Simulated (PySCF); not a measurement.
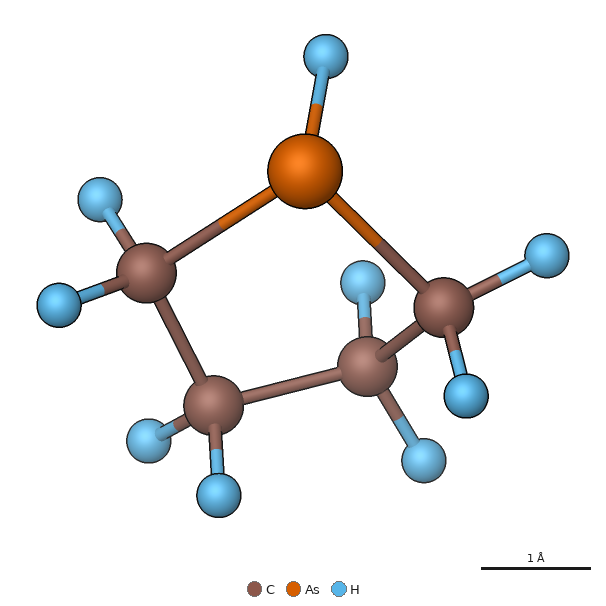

The picture shows a molecular structure as a ball-and-stick model. Every bond is drawn as one stick, whatever its order.

The computed structure is the end point of a GFN2-xTB optimisation. No frequency run is at hand to confirm it as a minimum.

Question: Which formula does it have?

Answer: C4H9As, 14 atoms: 4 carbon, 9 hydrogen and 1 arsenic.

Question: Count the bonded pairs by element.

Answer: 8 C–H, 3 C–C, 2 C–As, 1 As–H.

Question: Describe its rings.

Answer: Independent rings (smallest set): 1 of 5 members.

Question: What is its SMILES?

Answer: C1CC[AsH]C1

More results for the same structure follow; atom numbers are the same in all pictures, views and colours differ.

**Geometry**

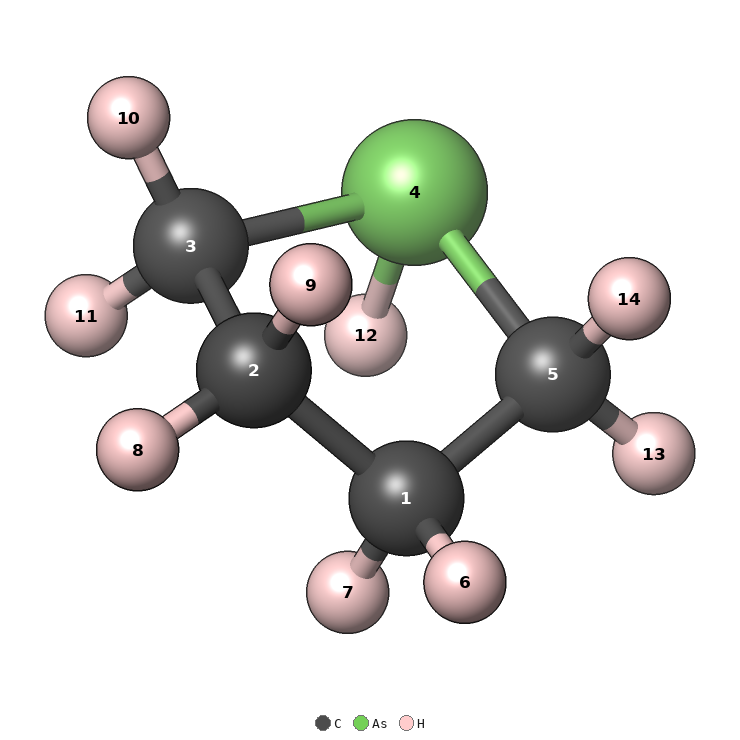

Numbered structure. No frequency run is at hand to confirm it as a minimum.

Give these bond angles: C1–C2–C3, C1–C5–H13, C1–C5–H14, C2–C1–H6, C2–C1–H7, C2–C3–As4, C2–C3–H10, C3–C2–H9, As4–C3–H10, As4–C5–H13, C5–C1–H6, C5–C1–H7.

```
     angle  degrees
  C1–C2–C3    108.2
 C1–C5–H13    112.4
 C1–C5–H14    110.0
  C2–C1–H6    111.1
  C2–C1–H7    109.2
 C2–C3–As4    107.2
 C2–C3–H10    110.8
  C3–C2–H9    109.6
As4–C3–H10    111.3
As4–C5–H13    112.2
  C5–C1–H6    111.7
  C5–C1–H7    109.9
```

**Charges**

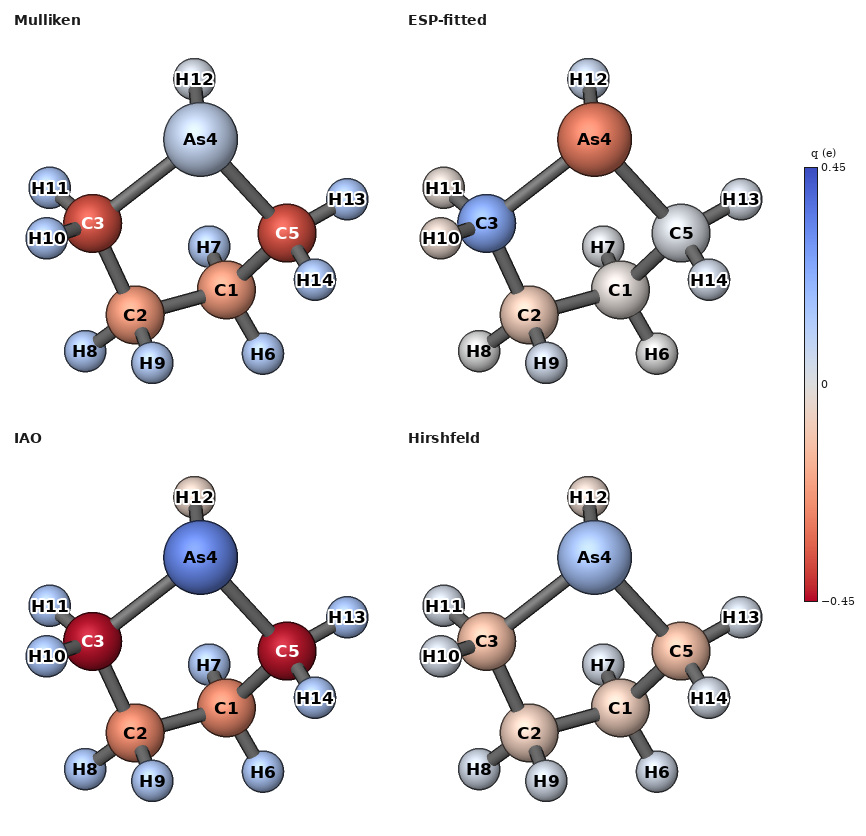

Atomic charges of one calculation by 4 schemes, on one colour scale. No frequency run is at hand to confirm it as a minimum. Level of theory: PBE0/pcSseg-1 (PySCF 2.14.0).

Question: Which scheme gives the most polar picture (largest mean size of the charges)?

Answer: The IAO charges are the largest in size here, and the Hirshfeld charges the smallest.

Question: On which atom do the schemes disagree most?

Answer: On C3 (from −0.44 to 0.23 e).

List the charges (e), one line for each set of equivalent atoms.

| atom | Mulliken | ESP-fitted | IAO | Hirshfeld |
| --- | --- | --- | --- | --- |
| C1 | −0.21 | −0.02 | −0.25 | −0.08 |
| C2 | −0.22 | −0.08 | −0.25 | −0.07 |
| C3 | −0.36 | 0.23 | −0.44 | −0.12 |
| As4 | 0.08 | −0.28 | 0.32 | 0.15 |
| C5 | −0.36 | 0.02 | −0.43 | −0.12 |
| H6 | 0.12 | 0.00 | 0.14 | 0.04 |
| H7 | 0.12 | 0.01 | 0.13 | 0.03 |
| H8 | 0.13 | 0.00 | 0.14 | 0.04 |
| H9 | 0.12 | 0.05 | 0.13 | 0.04 |
| H10 | 0.14 | −0.04 | 0.15 | 0.03 |
| H11 | 0.14 | −0.02 | 0.14 | 0.03 |
| H12 | 0.03 | 0.06 | −0.05 | −0.04 |
| H13 | 0.14 | 0.03 | 0.15 | 0.04 |
| H14 | 0.14 | 0.04 | 0.14 | 0.03 |

**Dipole moment**

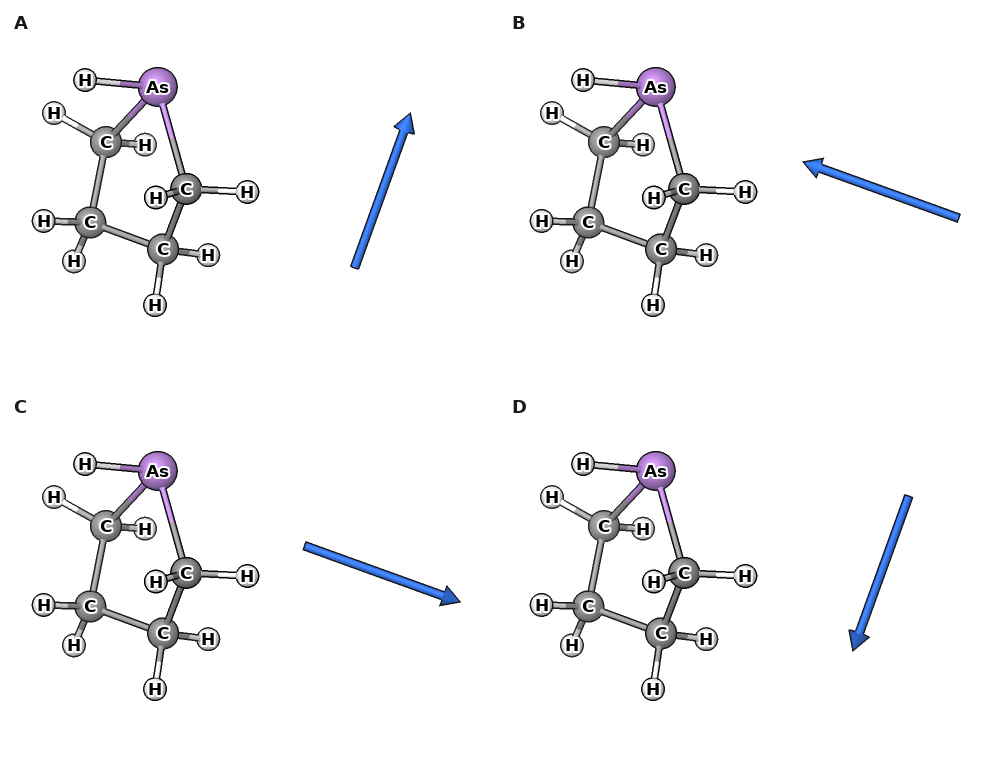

The same molecule four times, each with an arrow. No frequency run is at hand to confirm it as a minimum. Method: PBE0/pcSseg-1, gas phase (PySCF 2.14.0).

Question: Which arrow points along the dipole moment, from the negative to the positive end?

Answer: D. The dipole moment is 1.33 D.

**NMR shielding**

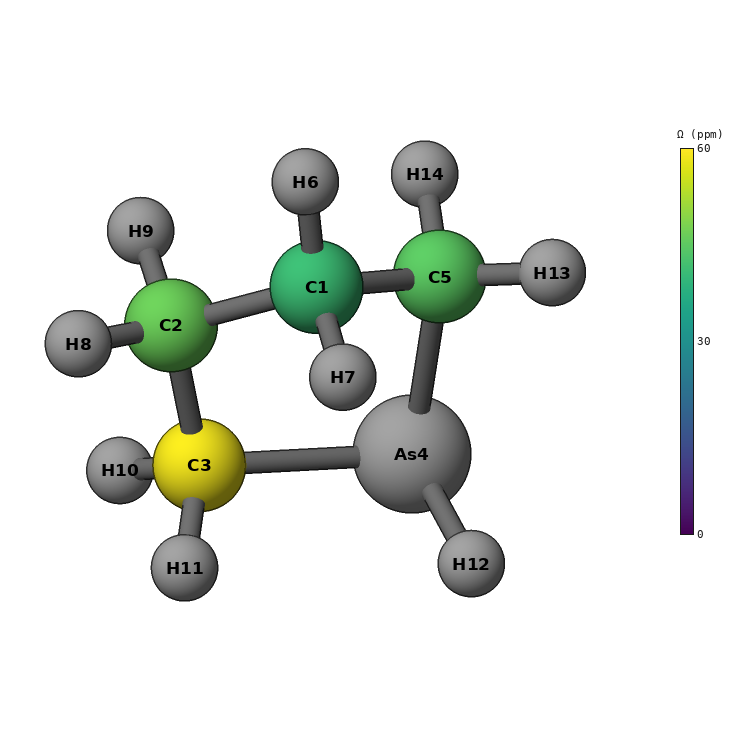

The C atoms are coloured by the span of their shielding tensor. No frequency run is at hand to confirm it as a minimum. Level of theory: GIAO PBE0/pcSseg-1 NMR shielding, non-relativistic, gas phase (PySCF 2.14.0). Principal shieldings σ11 ≤ σ22 ≤ σ33, span Ω = σ33 − σ11, skew κ = 3(σiso − σ22)/Ω.

Question: Which C atom has the most anisotropic shielding?

Answer: C3, with a span of 59 ppm.

Give the shielding tensors of the C atoms.

```
atom    σ11    σ22    σ33   σiso     Ω      κ
  C1  126.3  152.9  167.4  148.9  41.0  −0.30
  C2  126.3  158.3  172.9  152.5  46.6  −0.37
  C3  131.5  173.5  190.4  165.1  58.9  −0.43
  C5  134.6  161.4  179.6  158.5  45.0  −0.19
```

Shieldings and span in ppm.

**Quadrupole coupling**

No frequency run is at hand to confirm it as a minimum. Electric field gradients from the ground-state density, B3LYP/pcJ-1 (pcSseg-1 on As) (PySCF 2.14.0), non-relativistic apart from any core potentials.

Give the largest field-gradient component, the quadrupole coupling constant and the asymmetry for 75As at As4 (Q = 314 mb).

| atom | V_zz (a.u.) | e²qQ/h (MHz) | η |
| --- | --- | --- | --- |
| As4 | −2.749 | −202.8 | 0.09 |

Mulliken values depend strongly on the basis set and can even reverse the polarity of a bond. The geometry is semi-empirical. Around As such bond lengths and angles can be off by a tenth of an ångström or more and by several degrees, and values that hang on the shape move with them.

Timing: of two timed runs behind this (inputs of 14 atoms), the shorter needed 18 s of wall time and the longer 48 s, on one thread (processor not recorded). Of these: PBE0/pcSseg-1 NMR shielding, 18 s.
